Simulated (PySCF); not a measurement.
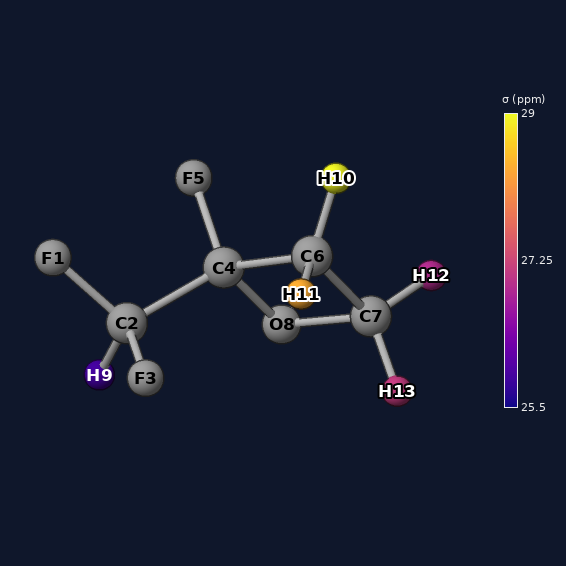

Atoms are coloured by their isotropic NMR shieldings (H only, the others grey). Geometry: an image of a reaction path computed with GFN2-xTB, not a minimum. Properties computed with GIAO PBE0/pcSseg-1 NMR shielding, non-relativistic, gas phase (PySCF 2.14.0).

Q: Which H atom is the most shielded (lowest chemical shift)?

A: H10 (28.97 ppm).

Q: Which H atom is the least shielded (highest chemical shift)?

A: H9 (25.87 ppm).

Q: How wide is the range of H shifts?

A: 3.10 ppm.

Give the isotropic NMR shieldings of the H atoms atom by atom.

| atom | σ (ppm) |
| --- | --- |
| H9 | 25.87 |
| H10 | 28.97 |
| H11 | 28.35 |
| H12 | 26.93 |
| H13 | 27.13 |

Time and hardware: the PBE0/pcSseg-1 NMR shielding run behind this (13 atoms in its input) took 36 s of wall time on one thread of Intel Xeon at 2.5 GHz, with a peak memory of 0.85 GiB. The host was shared with other jobs.
